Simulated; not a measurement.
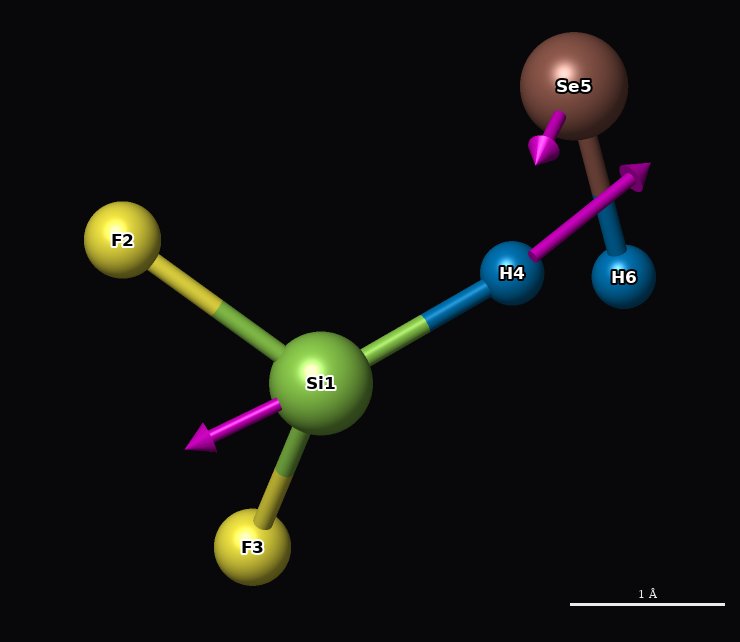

Arrows show the forces on the atoms, 0.4 Å of arrow for 1 eV/Å; forces under a tenth of the largest aren't drawn. Level of theory: PBE0-D4/def2-SVP.

Q: On which atom is the force largest, and how large is it?

A: On H4: 2.71 eV/Å.

Q: Along which bond is the force strongest?

A: Si1–H4, now 1.469 Å: the forces push its atoms apart, so a first step downhill lengthens it.

List the force components in the frame of the picture (x right, y up, z towards the viewer), in eV/Å.

```
atom     Fx     Fy     Fz
 Si1  −1.54  −0.75   0.16
  F2   0.00   0.02   0.02
  F3   0.02  −0.02   0.00
  H4   1.92   1.53  −1.15
 Se5  −0.39  −0.81   0.97
  H6  −0.01   0.02   0.01
```

Time and hardware: the PBE0-D4/def2-SVP run behind this (6 atoms in its input) needed 28 s of wall time on 4 threads of Arm Neoverse V1. The host was shared, and the program was a development build.
